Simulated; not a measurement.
## Au(110) / 3 × (3 Pd(110), 3 Au(110)) / Au(110): do interface resistances add?

Aim: resistance against the number of bilayers, first Au(110) / 3 × (3 Pd(110), 3 Au(110)) / Au(110).

Program: an electronic-structure code. Level of theory: plane-wave DFT, PBE, PAW files; ballistic transport by layer matching (Landauer), zero bias; PAW set soft_1, in the first sound run; inputs show where later runs differ. Results are calculated unless marked as measured.

## 1. The starting structure

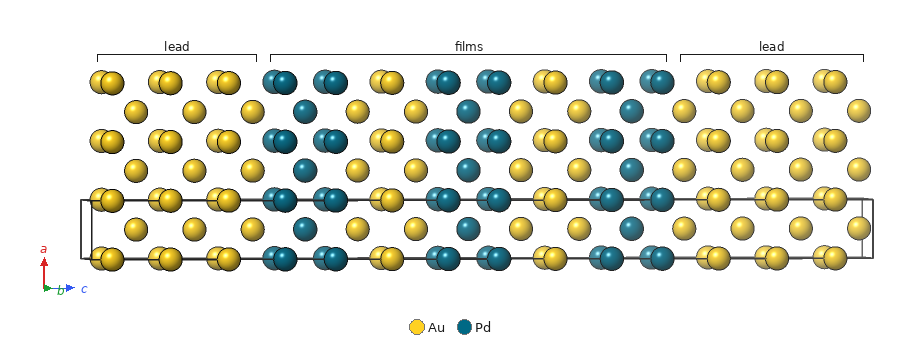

The starting structure, seen from the side, with the c axis across the page (gold yellow, palladium blue). 3×1×1 cells are drawn. Some periodic images of atoms are drawn too.

The cell holds 28 atoms: 19 Au and 9 Pd. Its edges and angles: a = 2.884 Å, b = 4.078 Å, c = 38.656 Å, α = 90.0°, β = 90.0°, γ = 90.0°. It derives from Au and Pd. Regions: lead, 13 atoms (13 Au); films, 15 atoms (9 Pd and 6 Au). The structure is stacked along c, and the current runs across the ab planes.

## 2. With 3 films

The film is laid into the lead at the lead's in-plane lattice, and the cell closes on the lead's own image. The mesh across the current, 26×18, is finer than the density's, because channels open and close sharply across the zone. Energies from -1 to 1 eV in steps of 0.036 eV cover the slope of the Fermi function at 300 K, so the program can form a conductance.

The input, input.yaml:

```yaml
crystal:
  lattice:
    - [2.8837582304, 0.0, 0.0]
    - [0.0, 4.07825, 0.0]
    - [0.0, 0.0, 38.6555282252]
  atoms:
    - { symbol: Au, position: [0.0, 0.0, 0.018650361] }
    - { symbol: Au, position: [0.5, 0.5, 0.0559510831] }
    - { symbol: Au, position: [0.0, 0.0, 0.0932518052] }
    - { symbol: Au, position: [0.5, 0.5, 0.1305525273] }
    - { symbol: Au, position: [0.0, 0.0, 0.1678532494] }
    - { symbol: Au, position: [0.5, 0.5, 0.2051539714] }
    - { symbol: Pd, position: [0.0, 0.0, 0.2399869036] }
    - { symbol: Pd, position: [0.5, 0.5, 0.2723520459] }
    - { symbol: Pd, position: [0.0, 0.0, 0.3047171882] }
    - { symbol: Au, position: [0.5, 0.5, 0.3395501203] }
    - { symbol: Au, position: [0.0, 0.0, 0.3768508424] }
    - { symbol: Au, position: [0.5, 0.5, 0.4141515645] }
    - { symbol: Pd, position: [0.0, 0.0, 0.4489844967] }
    - { symbol: Pd, position: [0.5, 0.5, 0.481349639] }
    - { symbol: Pd, position: [0.0, 0.0, 0.5137147812] }
    - { symbol: Au, position: [0.5, 0.5, 0.5485477134] }
    - { symbol: Au, position: [0.0, 0.0, 0.5858484355] }
    - { symbol: Au, position: [0.5, 0.5, 0.6231491576] }
    - { symbol: Pd, position: [0.0, 0.0, 0.6579820898] }
    - { symbol: Pd, position: [0.5, 0.5, 0.690347232] }
    - { symbol: Pd, position: [0.0, 0.0, 0.7227123743] }
    - { symbol: Au, position: [0.5, 0.5, 0.7575453065] }
    - { symbol: Au, position: [0.0, 0.0, 0.7948460286] }
    - { symbol: Au, position: [0.5, 0.5, 0.8321467506] }
    - { symbol: Au, position: [0.0, 0.0, 0.8694474727] }
    - { symbol: Au, position: [0.5, 0.5, 0.9067481948] }
    - { symbol: Au, position: [0.0, 0.0, 0.9440489169] }
    - { symbol: Au, position: [0.5, 0.5, 0.981349639] }
kpoints:
  mp_grid: { grid: [13, 9, 1] }
hamiltonian:
  xc: pbe
  pseudopotentials: { kind: paw, paw: { folder: soft_1 } }
scf:
  occupations: { method: fermi_dirac, width: 0.1 }
output:
  transmission: { leads: [[0, 1]], kmesh: [26, 18], e_range: [-1.0, 1.0], de: 0.036 }
  write_potential: true
  write_density: true
  volumetric_format: npy
  elf: true
```

On the command line:

```
> dft run input.yaml --threads 4 --pin off --max-ram 8192MiB --backend cpu --events-out ev --progress --plain --runs-dir out
```

Numbers of over 12 decimals in the logs are rounded to 6 here.

Log:

```text
Engine: dft, x86_64-unknown-linux-gnu
Pseudopotentials: kind: paw
Pseudopotential: Au, paw, valence charge 19, recommended cutoff 420 eV (normal), soft_1/Au.paw
Pseudopotential: Pd, paw, valence charge 18, recommended cutoff 420 eV (normal), soft_1/Pd.paw
Functional definition: PBE
  parameter kappa = 0.804
  parameter beta = 0.066725
  exchange = pbe_x(kappa = kappa, mu = beta*pi^2/3)
  correlation = pbe_c(beta = beta)
Crystal: 28 atoms, lattice volume = 454.616 Å³
Basis set: ecut = 420 eV, 8865 PW (Γ)
Bands: 314, of which v1, the nominal top of the filled ones, is band 262 counted from 1 (261 counted from 0)
Symmetry: 8 space group operations
Space group: Pmmm (ITA 47), of the structure as read, at distance tolerance 7.7e-5 Å
k-points: 35 of 117
Non-local potential: Au, projectors of the file, l = 0: 3, l = 1: 2, l = 2: 2, l = 3: 1
Non-local potential: Pd, projectors of the file, l = 0: 2, l = 1: 2, l = 2: 2, l = 3: 1
PAW form: soft (Blöchl's): semilocal exchange-correlation on the pseudo side does not see the compensation charge
PAW one-centre angular grid: Au, 590 points (default); XC on 64 Gauss nodes
PAW one-centre angular grid: Pd, 590 points (default); XC on 64 Gauss nodes
Initial density: superposition of atomic densities (chi_scale 0.1, normalization cell, long waves of neutral atoms (reshape's long-wave potential 25.39 eV rms, cloud 2.75 Å wide))
Initial wavefunctions: pseudopotential atomic-orbital guess
Functional: x = pbe(κ = 0.804, μ = 0.219515), c = pbe(β = 0.066725)
SCF iter   1: F=—  HF=-312648.409017 eV  |F-HF|=—  |Δ(HF+E_count)|=         —  Δρ=1.07e-1  dr2=1.81e2  ethr=3.10e-3  ⟨swp⟩=4.1  Hψ=32553  notcnv=0  defer=389
preconditioner: auto → Kerker (q_TF=auto, 2.793 Å⁻¹)  [metal: Δε(μ)=0.005 eV  Ē_g=9.789 eV  σ=0.100 eV  W_gap=0.01  n_scr=178 (ndim 8)  ℏωp=30.1 eV  f_vac=0.000  D(μ)=17.32/eV (n_scr^D=124)]
SCF iter   2: F=—  HF=-312636.694735 eV  |F-HF|=—  |Δ(HF+E_count)|=    1.17e1  Δρ=5.90e-2  dr2=8.48e1  ethr=3.10e-3  ⟨swp⟩=2.1  Hψ=17379  notcnv=0  defer=1190
SCF iter   3: F=—  HF=-312629.866709 eV  |F-HF|=—  |Δ(HF+E_count)|=    6.83e0  Δρ=1.49e-2  dr2=1.13e1  ethr=3.10e-3  ⟨swp⟩=2.6  Hψ=16203  notcnv=0  defer=1189
SCF iter   4: F=—  HF=-312629.155442 eV  |F-HF|=—  |Δ(HF+E_count)|=   7.11e-1  Δρ=5.93e-3  dr2=3.12e0  ethr=2.15e-3  ⟨swp⟩=1.2  Hψ=12603  notcnv=0  defer=1193
SCF iter   5: F=—  HF=-312628.991431 eV  |F-HF|=—  |Δ(HF+E_count)|=   1.64e-1  Δρ=2.90e-3  dr2=1.46e0  ethr=5.96e-4  ⟨swp⟩=1.9  Hψ=10026  notcnv=0  defer=1226
SCF iter   6: F=—  HF=-312628.970311 eV  |F-HF|=—  |Δ(HF+E_count)|=   2.11e-2  Δρ=1.60e-3  dr2=7.28e-1  ethr=2.80e-4  ⟨swp⟩=1.1  Hψ=11227  notcnv=0  defer=1220
SCF iter   7: F=—  HF=-312628.961218 eV  |F-HF|=—  |Δ(HF+E_count)|=   9.09e-3  Δρ=8.85e-4  dr2=1.83e-1  ethr=1.39e-4  ⟨swp⟩=1.1  Hψ=11058  notcnv=0  defer=1224
SCF iter   8: F=—  HF=-312628.959274 eV  |F-HF|=—  |Δ(HF+E_count)|=   1.94e-3  Δρ=3.01e-4  dr2=1.05e-2  ethr=3.49e-5  ⟨swp⟩=1.0  Hψ=9848  notcnv=0  defer=1224
SCF iter   9: F=—  HF=-312628.959151 eV  |F-HF|=—  |Δ(HF+E_count)|=   1.23e-4  Δρ=1.15e-4  dr2=8.91e-4  ethr=2.01e-6  ⟨swp⟩=1.0  Hψ=9766  notcnv=0  defer=1224
SCF iter  10: F=—  HF=-312628.959146 eV  |F-HF|=—  |Δ(HF+E_count)|=   5.46e-6  Δρ=4.46e-5  dr2=1.11e-4  ethr=1.70e-7  ⟨swp⟩=1.0  Hψ=9766  notcnv=0  defer=1224
SCF iter  11: F=—  HF=-312628.959180 eV  |F-HF|=—  |Δ(HF+E_count)|=   3.43e-5  Δρ=1.67e-5  dr2=1.27e-5  ethr=2.12e-8  ⟨swp⟩=1.0  Hψ=9767  notcnv=0  defer=1224
SCF iter  12: F=—  HF=-312628.959263 eV  |F-HF|=—  |Δ(HF+E_count)|=   8.34e-5  Δρ=6.22e-6  dr2=1.71e-6  ethr=2.44e-9  ⟨swp⟩=1.5  Hψ=10771  notcnv=0  defer=1224
SCF iter  13: F=—  HF=-312628.959263 eV  |F-HF|=—  |Δ(HF+E_count)|=   4.79e-8  Δρ=2.48e-6  dr2=2.12e-7  ethr=3.27e-10  ⟨swp⟩=1.1  Hψ=9770  notcnv=0  defer=1224
SCF iter  14: F=-312628.959263 eV  HF=-312628.959263 eV  |F-HF|=4.07e-8  |Δ(HF+E_count)|=   1.08e-8  Δρ=1.11e-6  dr2=4.20e-8  ethr=1.91e-11  ⟨swp⟩=10.2  Hψ=44032  notcnv=0
SCF 1 converged in 14 iterations: F = -312628.959263 eV  dr2 = 4.20e-8
  greatest PAW one-centre occupation: 1.000 electrons in one spin orbital (limit 2), on the Au atom at site 21 (counted from 0), in its partial waves of l = 0
transmission: 938 of 9380 steps passed
transmission: 1876 of 9380 steps passed
[...]
transmission: 9380 of 9380 steps passed
SCF converged after 14 iterations
Free energy (F): -312628.959263 eV
Harris-Foulkes:  -312628.959263 eV  (|F-HF|=4.07e-8)
Internal energy: -312628.391145 eV  (E = F + TS)
E sigma→0 (E₀):  -312628.675204 eV
Entropy (-TS):   -0.568118 eV (-20.290 meV/atom)
Fermi energy:    20.293794 eV
--- Per-component energies (eV) ---
  E_band       = -5146.387939
  E_kinetic    = 15036.800134
  E_local      = -50359.262564  (includes V_loc(G=0)·N_el)
  E_nonlocal   = 5201.396475
  E_hartree    = 21449.682863
  E_xc         = -5345.601672
  E_vxc        = -6556.100207  (∫ρ·V_xc dr)
  E_paw        = -219200.241511  (= ΣΔE_a)
  E_vpaw       = -11368.613853  (= ΣTr[D̂ρ^β])
  E_aug_tail   = 0.034568  (compensation charges beyond the density's cutoff)
  E_ewald      = -79411.199438
  E_smearing   = -0.568118  (= −TS)
  E_closure    = 0.000000  (closes the sum)
  Σ components = -312628.959263   (vs F -312628.959263, Δ=0.00e0)
--- Band table (eV; the first three rows and the last of 35) ---
  k-point 0: bands = [... 258 lower, 19.7962, 19.8412, 20.1117, 20.1234, 20.3442, 20.3490, 20.3552, 21.2934, ... 48 higher]
  k-point 1: bands = [... 258 lower, 19.8448, 19.8772, 20.0815, 20.0919, 20.2634, 20.2711, 20.2790, 20.7360, ... 48 higher]
  k-point 2: bands = [... 258 lower, 19.9554, 19.9574, 19.9639, 19.9719, 19.9747, 20.0665, 20.0890, 20.1106, ... 48 higher]
  k-point 34: bands = [... 258 lower, 21.3166, 21.3190, 21.9463, 21.9616, 22.2181, 22.3802, 23.0040, 23.0756, ... 48 higher]
--- Transmission ---
  basis      : 101 plane waves across, 67 finite elements along
  points     : 140, standing for a mesh of 26 x 18
  filling    : by the input's occupations and mesh, since the crystals that have channels conduct as metals do. If one of these is a semiconductor, that mesh has misplaced its level
  energies   : 56 from -1.000000 to 0.980000 eV about the Fermi level, 0.036000 eV apart; the leads are filled to 0.000000 eV, and channels, transmission and decay are at 0.008000 eV
  crystal 0  : Au1, at the sites [0, 1], period 1.4419 Å, over 18.74 Å; its Hamiltonian steps by up to 3.5 meV
    offset         : up to 0.0000 Å between an atom of the period and one for which it stands
    filled         : 9.9 meV under the level at which it is neutral
    channels       : 1.395299e0 a spin
    conductance    : 9.1734e14 S/m² at 300 K; may be off by some 0.0 % by where its bands' edges are placed, 4.9 % from the k-mesh, 0.0 % from the distance to neutral
    slowest decay  : 0.1096 /Å at (0.0769, 0.5000)
  junction   : crystal 0 to crystal 0, -0.70 to 36.52 Å
    transmission   : 8.810536e-1 a spin
    conductance    : 5.8167e14 S/m² at 300 K (5.6303e14 on every other point, 5.8252e14 on every other energy)
    error estimate : 0.1 % from the energy spacing and 0.0 % from band edges of the leads and from resonances (wavevectors taken as independent; lower de), 6.1 % from the k-mesh, 1.7 % from the steps of its leads' Hamiltonians or their offsets (lay more layers), 1.0 % from the distance to neutral
    resistance     : 6.2910e-4 Ω µm² beyond half of each lead's own
```

Elapsed: 13 min, on 4 threads of AMD EPYC 7B13 (Zen 3), shared host; peak memory 4.7 GiB; 47 min of CPU time.

Numbers from this step:

| Property | Result |
| --- | --- |
| free energy | -312628.9593 eV |
| energy at zero smearing | -312628.6752 eV |
| Fermi energy | 20.29 eV |
| cell area | 11.76 Å² |
| step of the lead's potential | 3.5 meV |
| ballistic conductance of the lead | 9.17e14 S/m² |
| estimated errors of the lead's conductance | 0, 4.9, 0 % (band edges, k-mesh, distance from neutral) |
| lead conductance per cell | 1.392 G₀ |
| conductance of the junction | 5.82e14 S/m² |
| junction conductance per cell | 0.8829 G₀ |
| estimated errors of the junction's conductance | 0.1, 0, 6.1, 1.7, 1 % (energy step, band edges, k-mesh, leads' steps, distance from neutral) |
| area resistance that the stack adds (contact term taken off, spin by spin) | 0.6291 fΩ m² |

Per spin. Transmission, zone mean against energy, zero at the Fermi level:

| energy (eV) | transmission, zone mean |
| --- | --- |
| -1.000 | 0.658 |
| -0.784 | 0.827 |
| -0.604 | 0.786 |
| -0.496 | 0.842 |
| -0.388 | 0.792 |
| -0.208 | 0.790 |
| 0.008 | 0.881 |
| 0.188 | 1.01 |
| 0.404 | 1.06 |
| 0.584 | 1.06 |
| 0.800 | 1.05 |

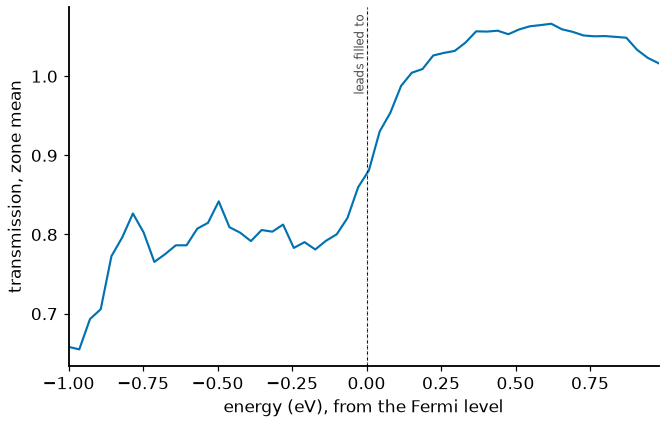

Transmission, zone mean, plotted against energy.

Per spin. Table of open channels, zone mean, lead by energy, zero at the Fermi level:

| energy (eV) | open channels, zone mean, lead |
| --- | --- |
| -1.000 | 1.19 |
| -0.892 | 1.21 |
| -0.784 | 1.26 |
| -0.712 | 1.27 |
| -0.604 | 1.28 |
| -0.496 | 1.31 |
| -0.388 | 1.33 |
| -0.316 | 1.35 |
| -0.208 | 1.36 |
| -0.100 | 1.38 |
| 0.008 | 1.40 |
| 0.116 | 1.39 |
| 0.188 | 1.43 |
| 0.296 | 1.43 |
| 0.404 | 1.46 |
| 0.512 | 1.47 |
| 0.584 | 1.44 |
| 0.692 | 1.46 |
| 0.800 | 1.48 |
| 0.908 | 1.51 |

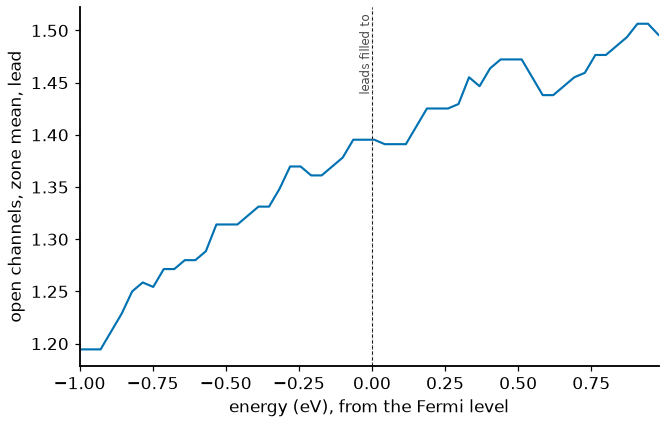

Open channels, zone mean, lead, plotted against energy.

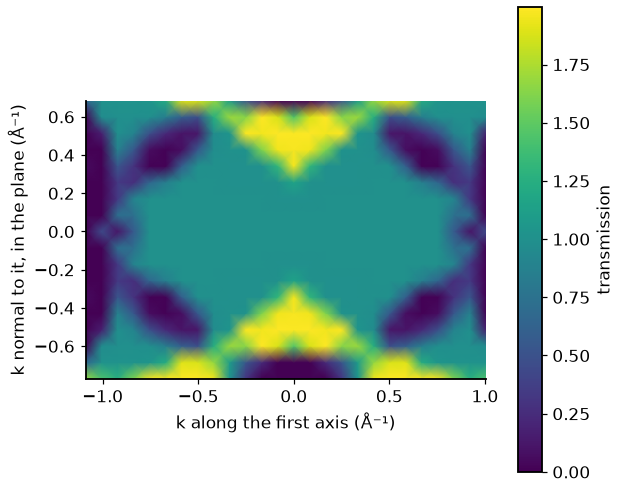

Transmission over k1 and k2. At 0.0080 eV from the Fermi level.

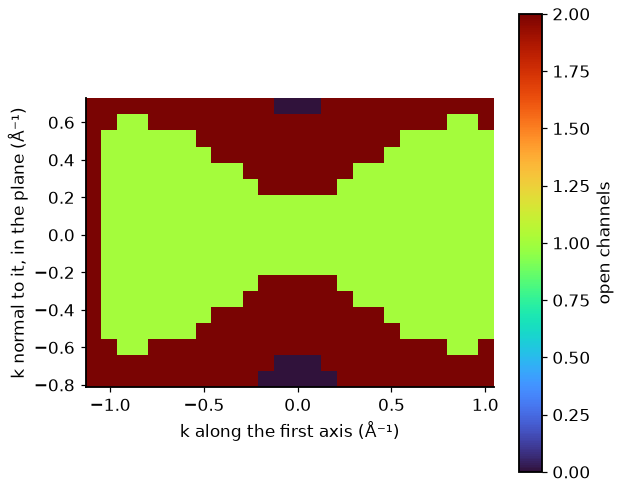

Open channels over k1 and k2. At 0.0080 eV from the Fermi level.

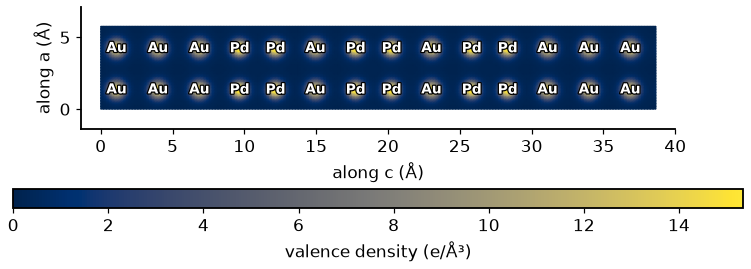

Valence density in the ca plane at fractional y = 0.000, with atoms of Au and Pd within 0.2 Å of it. It is the smooth field of the valence electrons, not physical close to the nuclei. The map starts off the cell's origin, so that atoms lie inside it.

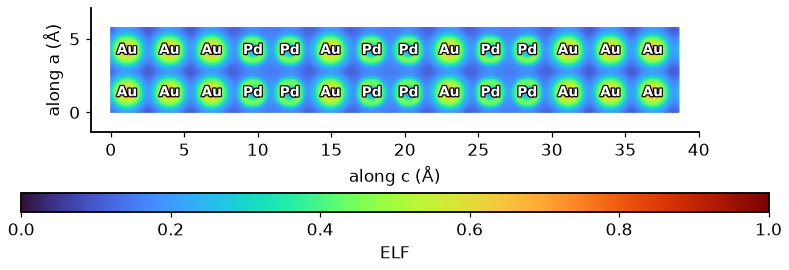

ELF in the ca plane at fractional y = 0.000, with atoms of Au and Pd within 0.2 Å of it. It is the smooth field of the valence electrons, not physical close to the nuclei. The map starts off the cell's origin, so that atoms lie inside it.

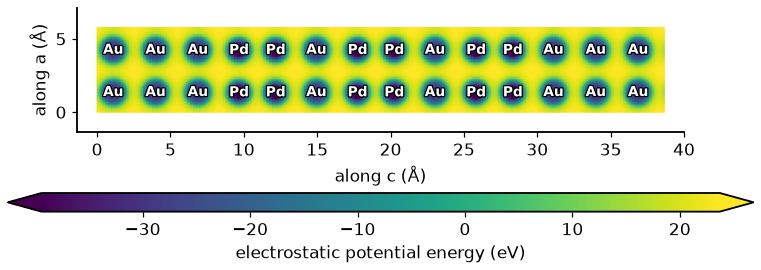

Electrostatic potential energy in the ca plane at fractional y = 0.000, with atoms of Au and Pd within 0.2 Å of it. With pseudopotentials it is smooth inside the atoms' cores, unlike the true potential. The map starts off the cell's origin, so that atoms lie inside it.

The lead's potential steps by 3.5 meV from period to period, small in itself. The program estimates the junction's conductance to 6.1 % from the k-mesh, 1 % from the leads' distance from neutral and 1.7 % from their steps.

By hand: 1/G − 1/G_lead = 1/0.5817 − 1/0.9173 = 0.629 fΩ m² with G in 10¹⁵ S/m².

(Continued in part 2 of 2.)

[Logs are printed without paths, hosts, clocks, repeated set-up lines and the standing remarks that a program may print on its own settings, such as how far it seeks lower states.]

[Hosts, paths, dates, database ids (printed as entryN), source tags and the programs' standing remarks are cut or masked in the printed files.]
